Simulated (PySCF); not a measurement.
# PmF₆ (-3): ligand-field states

Aim: compute the ligand-field states of PmF₆ (-3).

Computed with PySCF 2.14.0 and routines of our own; the level stands in each step. Atoms count from 0.

## Step 1: The system as given

7 atoms, charge -3, states of the metal's open shell are computed; geometry from: model geometry, bond lengths from ionic radii.

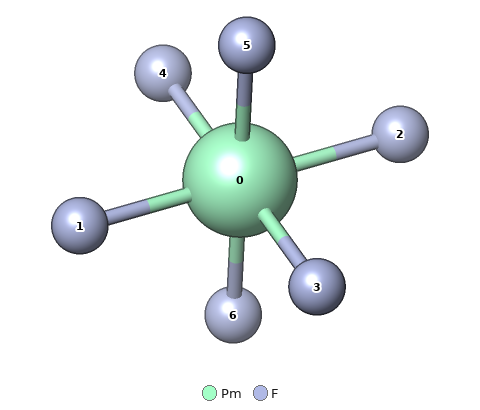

The starting geometry (promethium light green, fluorine light blue); sticks join atoms by distance alone.

## Step 2: Ligand-field states: state-averaged CASSCF in water

What the job is given:

```
{"job": {"kind": "lf", "basis": {"metal": "x2c-TZVPall", "ligand": "x2c-SVPall"}, "nevpt": false, "solvent": "water"}, "charge": -3, "metal": "Pm", "open_shell": "f4"}
Pm     0.000000     0.000000     0.000000
F      0.000000     0.000000     2.270000
F      0.000000     0.000000    -2.270000
F      2.270000     0.000000     0.000000
F     -2.270000     0.000000     0.000000
F      0.000000     2.270000     0.000000
F     -0.000000    -2.270000     0.000000
```

With the program's defaults for keys left out, this is: state-averaged CASSCF of the metal f shell, state-interaction spin-orbit coupling.

Launch:

```sh
$ OMP_NUM_THREADS=1 python lf_run.py task.json out
```

This one command runs all jobs of the session in turn.

The log of the run:

```text
basis functions 188, electrons 118, active (4e, 7o)
stage 1: DIIS on the effective Fock matrix, level shift 0.30
cycle   1  E = -10604.3860673416  dE = -1.060e+04  max|g| = 3.691e+00
cycle   2  E = -10611.4295295691  dE = -7.043e+00  max|g| = 2.608e+00
cycle   3  E = -10613.2537621749  dE = -1.824e+00  max|g| = 1.588e+00
cycle   4  E = -10613.8824021669  dE = -6.286e-01  max|g| = 1.742e-01
cycle   5  E = -10613.9188586693  dE = -3.646e-02  max|g| = 3.265e-02
cycle   6  E = -10613.9153950154  dE =  3.464e-03  max|g| = 6.812e-02
cycle   7  E = -10613.9168801044  dE = -1.485e-03  max|g| = 6.231e-02
cycle   8  E = -10613.9199010741  dE = -3.021e-03  max|g| = 4.512e-02
cycle   9  E = -10613.9218604543  dE = -1.959e-03  max|g| = 4.363e-02
cycle  10  E = -10613.9228885638  dE = -1.028e-03  max|g| = 2.509e-02
cycle  11  E = -10613.9231461900  dE = -2.576e-04  max|g| = 2.579e-02
cycle  12  E = -10613.9232686197  dE = -1.224e-04  max|g| = 2.044e-02
cycle  13  E = -10613.9233929326  dE = -1.243e-04  max|g| = 1.935e-02
cycle  14  E = -10613.9234719486  dE = -7.902e-05  max|g| = 1.898e-02
cycle  15  E = -10613.9235605681  dE = -8.862e-05  max|g| = 1.730e-02
cycle  16  E = -10613.9236386897  dE = -7.812e-05  max|g| = 1.656e-02
cycle  17  E = -10613.9237097716  dE = -7.108e-05  max|g| = 1.448e-02
cycle  18  E = -10613.9237249266  dE = -1.515e-05  max|g| = 1.612e-02
cycle  19  E = -10613.9237404771  dE = -1.555e-05  max|g| = 1.424e-02
cycle  20  E = -10613.9237593099  dE = -1.883e-05  max|g| = 1.742e-02
cycle  21  E = -10613.9237674456  dE = -8.136e-06  max|g| = 1.754e-02
cycle  22  E = -10613.9237788739  dE = -1.143e-05  max|g| = 1.788e-02
cycle  23  E = -10613.9238672039  dE = -8.833e-05  max|g| = 1.552e-02
cycle  24  E = -10613.9239022541  dE = -3.505e-05  max|g| = 1.403e-02
cycle  25  E = -10613.9239316984  dE = -2.944e-05  max|g| = 1.291e-02
cycle  26  E = -10613.9239511803  dE = -1.948e-05  max|g| = 1.125e-02
stage 2: quasi-Newton rotations from the point of smallest gradient
cycle  28  E = -10613.9240591468  dE = -1.080e-04  max|g| = 2.065e-03
cycle  29  E = -10613.9240660304  dE = -6.884e-06  max|g| = 1.703e-03
cycle  30  E = -10613.9240675918  dE = -1.561e-06  max|g| = 2.374e-04
cycle  31  E = -10613.9240676390  dE = -4.717e-08  max|g| = 5.821e-05
cycle  32  E = -10613.9240676429  dE = -3.900e-09  max|g| = 5.628e-06
converged average energy = -10613.9240676429

 mult deg   label        CASSCF/cm-1   NEVPT2/cm-1
   5   1   5A1g                0.0
   5   3   5T2g               21.2
   5   3   5T1g               78.0
   5   2   5Eg               530.1
   5   3   5T2g              642.3
   5   1   5A2g              792.6
   5   1   5A2g            14670.2
   5   3   5T2g            14939.3
   5   1   5A1g            15032.9
   5   3   5T1g            15459.7
   3   3   3T1g            17806.2
   3   3   3T2g            17841.7
   3   1   3A2g            17914.3
   3   3   3T2g            17985.3
   3   3   3T1g            17993.3
   3   2   3Eg             17998.9
   3   3   3T1g            22384.5
   3   2   3Eg             22452.4
   5   1   5A1g            22879.7
   3   3   3T2g            23063.5
   3   3   3T1g            23247.2
   5   3   5T1g            23292.5
   5   2   5Eg             23640.4
   5   3   5T2g            24115.2
   3   1   3A1g            24183.3
   3   3   3T2g            24207.1
   3   3   3T1g            24271.5
   3   2   3Eg             24335.4
   3   3   3T1g            25052.8
   3   2   3Eg             25066.8
   3   1   3A1g            25069.7
   3   3   3T2g            25243.4
   3   3   3T1g            25420.2
   3   2   3Eg             25614.6
   3   3   3T2g            25651.4
   3   3   3T2g            26983.7
   3   2   3Eg             27189.2
   3   3   3T1g            27912.8
   1   2   1Eg             28516.6
   1   3   1T1g            28537.8
   1   3   1T2g            28592.8
   1   1   1A1g            28769.3
   1   2   1Eg             28773.9
   1   3   1T1g            28780.3
   1   3   1T2g            28884.3
   3   3   3T1g            29768.1
   3   1   3A1g            29768.5
   3   3   3T2g            29785.8
   3   1   3A2g            29840.7
   3   3   3T2g            30154.2
   3   3   3T1g            30227.7
   3   2   3Eg             30280.4
   3   3   3T1g            30289.4
   3   1   3A2g            30524.3
   3   3   3T2g            30874.4
   3   3   3T1g            31556.9
   1   2   1Eg             31817.1
   1   3   1T2g            31922.9
   3   1   3A1g            32443.3
   3   3   3T1g            32510.9

spin-orbit levels / cm-1
      0.00  x3  5T1g 0.43 5T2g 0.37 5A1g 0.17
    343.08  x2  5T1g 0.32 5T2g 0.25 5A1g 0.17
    344.47  x3  5T2g 0.33 5T2g 0.24 5Eg 0.18
    363.80  x1  5Eg 0.38 5T2g 0.34 5T2g 0.26
   1704.80  x3  5T2g 0.31 5T1g 0.29 5T2g 0.22
   1753.96  x2  5T2g 0.24 5A1g 0.24 5T1g 0.18
   1760.87  x3  5T1g 0.28 5Eg 0.20 5T2g 0.20
   1867.06  x3  5T2g 0.29 5T2g 0.27 5Eg 0.17
   3353.47  x1  5T2g 0.63 5T2g 0.24 5Eg 0.12
   3391.22  x3  5T1g 0.51 5A2g 0.18 5T2g 0.15
   3424.77  x3  5T2g 0.30 5A1g 0.28 5Eg 0.20
   3452.11  x1  5T1g 0.55 5Eg 0.44
   3525.05  x3  5T2g 0.44 5T1g 0.29 5T2g 0.18
   3525.59  x2  5T2g 0.41 5Eg 0.28 5A2g 0.21
   5119.65  x3  5T1g 0.38 5T2g 0.36 5T2g 0.14
   5184.37  x2  5A1g 0.29 5A2g 0.24 5T2g 0.22
   5206.68  x3  5T2g 0.41 5T1g 0.24 5A1g 0.17
   5236.24  x1  5Eg 0.54 5T1g 0.44
   5363.06  x3  5T2g 0.27 5T2g 0.23 5A2g 0.19
   5380.62  x3  5T2g 0.36 5Eg 0.31 5T2g 0.21
   6922.16  x3  5T1g 0.37 5T2g 0.28 5A1g 0.20
   6922.28  x2  5T1g 0.38 5T2g 0.26 5A1g 0.21
   7007.15  x3  5T2g 0.38 5T1g 0.25 5T2g 0.19
   7097.84  x3  5T1g 0.27 5T2g 0.25 5T2g 0.24
   7382.43  x1  5Eg 0.48 5T2g 0.47
```

Run time: 37 s. Hardware: 1 thread of Intel Xeon Platinum 8488C, shared host; peak memory 0.56 GiB.

Warnings kept with the result: spin Hamiltonian not valid, low-lying orbital states.

From this job:

```csv
quantity,value
spin-orbit constant ζ,1057 cm⁻¹
```

Powder susceptibility:

```csv
T (K),χT (cm³ K/mol),μ(eff)
2,0.550,2.10
5,0.554,2.10
10,0.560,2.12
20,0.572,2.14
30,0.584,2.16
50,0.608,2.21
75,0.639,2.26
100,0.671,2.32
150,0.736,2.43
200,0.796,2.52
250,0.846,2.60
300,0.889,2.67
```

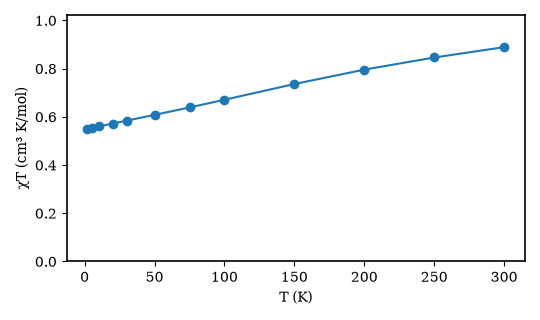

χT against temperature.

## Step 3: Ligand-field states: state-averaged CASSCF (axial bond length × 0.9) in water

What the job is given:

```
{"job": {"kind": "lf", "basis": {"metal": "x2c-TZVPall", "ligand": "x2c-SVPall"}, "nevpt": false, "solvent": "water", "reuse": true}, "charge": -3, "metal": "Pm", "open_shell": "f4"}
Pm     0.000000     0.000000     0.000000
F      0.000000     0.000000     2.043000
F      0.000000     0.000000    -2.043000
F      2.270000     0.000000     0.000000
F     -2.270000     0.000000     0.000000
F      0.000000     2.270000     0.000000
F     -0.000000    -2.270000     0.000000
```

Method: state-averaged CASSCF of the metal f shell, state-interaction spin-orbit coupling.

The log of the run:

```text
basis functions 188, electrons 118, active (4e, 7o)
start from the orbitals of the previous structure
stage 1: DIIS on the effective Fock matrix, level shift 0.30
cycle   1  E = -10612.0329505700  dE = -1.061e+04  max|g| = 2.270e+01
cycle   2  E = -10613.8022937785  dE = -1.769e+00  max|g| = 4.352e-01
cycle   3  E = -10613.8758247472  dE = -7.353e-02  max|g| = 1.254e-01
cycle   4  E = -10613.8710358233  dE =  4.789e-03  max|g| = 1.537e-01
cycle   5  E = -10613.8878080413  dE = -1.677e-02  max|g| = 7.834e-02
cycle   6  E = -10613.8926803257  dE = -4.872e-03  max|g| = 2.559e-02
cycle   7  E = -10613.8928861692  dE = -2.058e-04  max|g| = 1.843e-02
cycle   8  E = -10613.8930550087  dE = -1.688e-04  max|g| = 2.407e-02
cycle   9  E = -10613.8932061894  dE = -1.512e-04  max|g| = 1.514e-02
cycle  10  E = -10613.8932542966  dE = -4.811e-05  max|g| = 9.784e-03
...
cycle  33  E = -10613.8933007943  dE = -8.053e-09  max|g| = 1.886e-04
cycle  34  E = -10613.8933007981  dE = -3.743e-09  max|g| = 1.643e-04
cycle  35  E = -10613.8933008010  dE = -2.969e-09  max|g| = 1.472e-04
cycle  36  E = -10613.8933008028  dE = -1.761e-09  max|g| = 1.287e-04
cycle  37  E = -10613.8933008042  dE = -1.442e-09  max|g| = 1.153e-04
cycle  38  E = -10613.8933008054  dE = -1.126e-09  max|g| = 1.085e-04
cycle  39  E = -10613.8933008062  dE = -8.313e-10  max|g| = 9.559e-05
cycle  40  E = -10613.8933008079  dE = -1.675e-09  max|g| = 5.232e-05
stage 2: quasi-Newton rotations from the point of smallest gradient
cycle  42  E = -10613.8933008101  dE = -2.266e-09  max|g| = 1.118e-05
cycle  43  E = -10613.8933008103  dE = -1.564e-10  max|g| = 8.815e-06
converged average energy = -10613.8933008103

 mult deg   label        CASSCF/cm-1   NEVPT2/cm-1
   5   2   5Eg                 0.0
   5   1   5A1g              208.9
   5   1   5A2g              300.7
   5   2   5Eg               432.1
   5   1   5B2g              456.5
   5   1   5A1g              654.2
   5   2   5Eg               965.3
   5   1   5B1g             1059.2
   5   1   5B2g             1436.9
   5   1   5B1g             1455.7
   5   1   5B1g            14817.4
   5   1   5B2g            15049.9
   5   2   5Eg             15167.6
   5   1   5A1g            15237.3
   5   2   5Eg             15690.9
   5   1   5A2g            16197.5
   3   2   3Eg             17939.2
   3   1   3A2g            18017.9
   3   2   3Eg             18051.9
   3   1   3B2g            18083.0
   3   1   3B1g            18105.8
   3   2   3Eg             18176.1
   3   1   3B2g            18212.2
   3   1   3B1g            18271.5
   3   1   3A2g            18287.3
   3   1   3A1g            18288.0
   3   2   3Eg             18312.9
   3   1   3A2g            22410.8
   3   3   3T1g            22469.3
   3   1   3B1g            22592.4
   5   1   5A1g            22930.6
   3   1   3B2g            23178.5
   3   2   3Eg             23211.5
   3   1   3A2g            23357.1
   5   1   5A2g            23381.5
   5   2   5Eg             23493.2
   5   1   5A1g            23631.0
   3   2   3Eg             23838.5
   3   1   3A1g            24001.1
   3   1   3A2g            24024.6
   3   2   3Eg             24184.9
   3   1   3A1g            24194.1
   5   1   5B1g            24263.3
   3   2   3Eg             24288.8
   3   1   3B2g            24311.5
   3   1   3B1g            24435.5
   5   2   5Eg             24551.7
   5   1   5B2g            24715.4
   3   1   3A1g            25246.7
   3   2   3Eg             25325.6
   3   1   3A2g            25344.8
   3   2   3Eg             25355.6
   3   1   3A1g            25401.6
   3   1   3B1g            25467.2
   3   1   3B2g            25633.3
   3   2   3Eg             25806.7
   3   1   3B1g            25905.3
   3   1   3B2g            25957.0
   3   1   3A2g            26022.5
   3   2   3Eg             26169.6

spin-orbit levels / cm-1
      0.00  x2  5Eg 0.53 5A1g 0.15 5A2g 0.14
    218.24  x1  5Eg 0.37 5B2g 0.22 5A1g 0.18
    431.88  x1  5Eg 0.36 5A1g 0.20 5Eg 0.12
    483.67  x2  5Eg 0.28 5Eg 0.18 5B2g 0.17
    537.97  x1  5Eg 0.32 5A2g 0.23 5A1g 0.16
    585.56  x1  5Eg 0.47 5A2g 0.17 5B2g 0.15
    597.01  x1  5Eg 0.45 5B2g 0.15 5B1g 0.12
   1819.84  x2  5Eg 0.25 5Eg 0.23 5Eg 0.17
   1834.52  x1  5A1g 0.25 5Eg 0.21 5B1g 0.18
   1855.32  x1  5A1g 0.24 5A2g 0.24 5B2g 0.16
   1930.88  x2  5Eg 0.23 5Eg 0.22 5A1g 0.17
   2002.72  x1  5Eg 0.33 5B2g 0.33 5B1g 0.11
   2042.49  x2  5Eg 0.33 5Eg 0.15 5A1g 0.12
   2122.80  x1  5B1g 0.28 5B2g 0.25 5A1g 0.17
   2127.17  x1  5A2g 0.23 5B2g 0.22 5B1g 0.17
   3484.49  x2  5Eg 0.25 5A2g 0.16 5B1g 0.15
   3517.96  x1  5Eg 0.32 5Eg 0.22 5B2g 0.16
   3525.52  x1  5A1g 0.33 5Eg 0.26 5A1g 0.21
   3542.91  x1  5Eg 0.33 5Eg 0.22 5B1g 0.11
   3594.92  x1  5A1g 0.29 5Eg 0.25 5A2g 0.19
   3648.19  x2  5Eg 0.48 5Eg 0.34 5B2g 0.06
   3680.74  x1  5Eg 0.53 5B2g 0.28 5A2g 0.10
   3683.17  x1  5Eg 0.50 5B1g 0.26 5A1g 0.11
   3690.52  x1  5B2g 0.35 5B1g 0.32 5A1g 0.13
   3822.45  x2  5B2g 0.24 5B1g 0.22 5A2g 0.16
   5245.37  x1  5B2g 0.35 5A2g 0.28 5B1g 0.11
   5266.56  x2  5Eg 0.28 5Eg 0.27 5Eg 0.14
   5301.31  x1  5B1g 0.28 5A1g 0.27 5B2g 0.15
   5315.52  x1  5Eg 0.40 5A1g 0.26 5A1g 0.19
   5318.01  x2  5Eg 0.34 5Eg 0.24 5A1g 0.18
```

Wall time 36 s (1 thread of Intel Xeon Platinum 8488C, shared host); peak memory 0.57 GiB.

In short:

```csv
quantity,value
spin-orbit constant ζ,1053 cm⁻¹
```

Powder susceptibility:

```csv
T (K),χT (cm³ K/mol),μ(eff)
2,0.276,1.49
20,0.318,1.60
100,0.493,1.99
300,0.787,2.51
```

## Step 4: Ligand-field states: state-averaged CASSCF (axial bond length × 0.95) in water

The job, as its differences from that of step 3:

```diff
@@ -2,4 +2,4 @@
 Pm     0.000000     0.000000     0.000000
-F      0.000000     0.000000     2.043000
-F      0.000000     0.000000    -2.043000
+F      0.000000     0.000000     2.156500
+F      0.000000     0.000000    -2.156500
 F      2.270000     0.000000     0.000000
```

Level: state-averaged CASSCF of the metal f shell, state-interaction spin-orbit coupling.

The log of the run:

```text
basis functions 188, electrons 118, active (4e, 7o)
start from the orbitals of the previous structure
stage 1: DIIS on the effective Fock matrix, level shift 0.30
cycle   1  E = -10613.2905261668  dE = -1.061e+04  max|g| = 1.835e+01
cycle   2  E = -10613.8889898659  dE = -5.985e-01  max|g| = 3.037e-01
cycle   3  E = -10613.9129319254  dE = -2.394e-02  max|g| = 7.583e-02
cycle   4  E = -10613.9125671966  dE =  3.647e-04  max|g| = 7.076e-02
cycle   5  E = -10613.9163275191  dE = -3.760e-03  max|g| = 3.278e-02
cycle   6  E = -10613.9168837943  dE = -5.563e-04  max|g| = 9.599e-03
cycle   7  E = -10613.9170020606  dE = -1.183e-04  max|g| = 8.453e-03
cycle   8  E = -10613.9170315316  dE = -2.947e-05  max|g| = 4.308e-03
cycle   9  E = -10613.9170396487  dE = -8.117e-06  max|g| = 3.925e-03
cycle  10  E = -10613.9170443819  dE = -4.733e-06  max|g| = 1.472e-03
cycle  11  E = -10613.9170452678  dE = -8.859e-07  max|g| = 1.046e-03
cycle  12  E = -10613.9170456511  dE = -3.833e-07  max|g| = 6.222e-04
cycle  13  E = -10613.9170457962  dE = -1.451e-07  max|g| = 4.525e-04
cycle  14  E = -10613.9170458529  dE = -5.675e-08  max|g| = 3.202e-04
cycle  15  E = -10613.9170458809  dE = -2.795e-08  max|g| = 2.315e-04
cycle  16  E = -10613.9170458912  dE = -1.035e-08  max|g| = 1.721e-04
cycle  17  E = -10613.9170458981  dE = -6.889e-09  max|g| = 1.305e-04
cycle  18  E = -10613.9170459026  dE = -4.497e-09  max|g| = 1.110e-04
cycle  19  E = -10613.9170459052  dE = -2.627e-09  max|g| = 8.465e-05
cycle  20  E = -10613.9170459070  dE = -1.784e-09  max|g| = 5.859e-05
cycle  21  E = -10613.9170459081  dE = -1.095e-09  max|g| = 4.347e-05
cycle  22  E = -10613.9170459090  dE = -8.695e-10  max|g| = 2.760e-05
cycle  23  E = -10613.9170459092  dE = -2.619e-10  max|g| = 3.167e-05
cycle  24  E = -10613.9170459094  dE = -1.437e-10  max|g| = 2.662e-05
cycle  25  E = -10613.9170459095  dE = -7.458e-11  max|g| = 2.162e-05
cycle  26  E = -10613.9170459095  dE = -3.092e-11  max|g| = 1.208e-05
cycle  27  E = -10613.9170459095  dE = -1.637e-11  max|g| = 1.235e-05
cycle  28  E = -10613.9170459095  dE = -3.274e-11  max|g| = 1.321e-05
cycle  29  E = -10613.9170459096  dE = -2.001e-11  max|g| = 8.630e-06
converged average energy = -10613.9170459096

 mult deg   label        CASSCF/cm-1   NEVPT2/cm-1
   5   2   5Eg                 0.0
   5   1   5A1g               54.4
   5   1   5A2g              137.5
   5   1   5B2g              157.7
   5   2   5Eg               182.5
   5   1   5A1g              542.0
   5   2   5Eg               721.2
   5   1   5B1g              738.6
   5   1   5B2g              928.2
   5   1   5B1g              989.0
   5   1   5B1g            14697.5
   5   1   5B2g            14953.0
   5   2   5Eg             15003.4
   5   1   5A1g            15086.3
   5   2   5Eg             15514.3
   5   1   5A2g            15722.9
   3   2   3Eg             17830.1
   3   1   3A2g            17866.1
   3   2   3Eg             17896.4
   3   1   3B2g            17916.6
   3   1   3B1g            17967.0
   3   1   3B2g            18034.9
   3   2   3Eg             18039.6
   3   1   3B1g            18070.4
   3   1   3A2g            18082.1
   3   2   3Eg             18083.9
   3   1   3A1g            18084.1
   3   1   3A2g            22374.2
   3   2   3Eg             22386.3
   3   1   3A1g            22439.7
   3   1   3B1g            22472.5
   5   1   5A1g            22868.2
   3   1   3B2g            23073.0
   3   2   3Eg             23112.2
   3   1   3A2g            23252.9
   5   1   5A2g            23293.0
   5   2   5Eg             23341.8
   3   2   3Eg             23456.5
   5   1   5A1g            23599.0
   5   1   5B1g            23847.5
   3   1   3A1g            24107.0
   3   1   3A2g            24159.3
   3   2   3Eg             24172.7
   3   1   3B2g            24219.2
   5   2   5Eg             24239.9
   3   1   3A1g            24251.2
   3   2   3Eg             24254.1
   5   1   5B2g            24309.0
   3   1   3B1g            24351.0
   3   1   3A1g            25108.7
   3   1   3A2g            25130.6
   3   2   3Eg             25139.3
   3   1   3A1g            25168.0
   3   1   3B1g            25193.9
   3   2   3Eg             25263.1
   3   1   3B2g            25372.4
   3   2   3Eg             25519.2
   3   1   3A2g            25626.1
   3   1   3B1g            25693.2
   3   1   3B2g            25737.5

spin-orbit levels / cm-1
      0.00  x2  5Eg 0.44 5Eg 0.17 5A1g 0.16
     71.90  x1  5Eg 0.40 5B2g 0.22 5A1g 0.17
    367.13  x1  5Eg 0.29 5A1g 0.20 5Eg 0.19
    381.85  x2  5Eg 0.22 5Eg 0.21 5B2g 0.16
    405.58  x1  5Eg 0.28 5A2g 0.22 5A1g 0.16
    454.01  x1  5Eg 0.39 5B2g 0.20 5B1g 0.14
    464.95  x1  5Eg 0.36 5B2g 0.20 5B1g 0.13
   1734.30  x2  5Eg 0.24 5Eg 0.23 5Eg 0.20
   1770.40  x1  5A1g 0.25 5Eg 0.21 5B1g 0.14
   1784.60  x1  5A2g 0.24 5A1g 0.22 5B2g 0.17
   1820.18  x2  5Eg 0.28 5Eg 0.17 5A1g 0.14
   1821.66  x1  5Eg 0.23 5B2g 0.21 5B1g 0.18
   1876.19  x1  5B1g 0.21 5A1g 0.21 5B2g 0.20
   1930.26  x1  5B1g 0.29 5Eg 0.24 5B2g 0.21
   1935.87  x2  5Eg 0.33 5B2g 0.14 5B1g 0.13
   3403.12  x1  5Eg 0.34 5B2g 0.20 5Eg 0.18
   3420.28  x2  5Eg 0.23 5A2g 0.18 5Eg 0.16
   3435.90  x1  5Eg 0.30 5Eg 0.22 5Eg 0.16
   3451.78  x1  5A1g 0.30 5Eg 0.26 5A1g 0.23
   3497.90  x1  5Eg 0.32 5A1g 0.30 5A2g 0.18
   3512.84  x2  5Eg 0.31 5Eg 0.22 5A1g 0.14
   3572.09  x1  5B2g 0.30 5B1g 0.26 5A1g 0.14
   3595.06  x1  5Eg 0.45 5B1g 0.30 5A1g 0.08
   3595.33  x1  5Eg 0.43 5B2g 0.37 5A2g 0.10
   3598.91  x2  5Eg 0.27 5A2g 0.15 5B2g 0.12
   5154.03  x1  5B2g 0.35 5A2g 0.27 5Eg 0.10
   5163.59  x2  5Eg 0.32 5Eg 0.30 5Eg 0.10
   5215.34  x1  5A1g 0.29 5B1g 0.18 5B2g 0.15
   5230.51  x1  5Eg 0.34 5A1g 0.25 5A1g 0.22
   5234.57  x2  5Eg 0.39 5Eg 0.23 5A1g 0.17
```

Run time: 28 s. Hardware: 1 thread of Intel Xeon Platinum 8488C, shared host; peak memory 0.57 GiB.

In short:

```csv
quantity,value
spin-orbit constant ζ,1055 cm⁻¹
```

Powder susceptibility:

```csv
T (K),χT (cm³ K/mol),μ(eff)
2,0.292,1.53
20,0.400,1.79
100,0.622,2.23
300,0.861,2.62
```

[end of part 1 of 2]
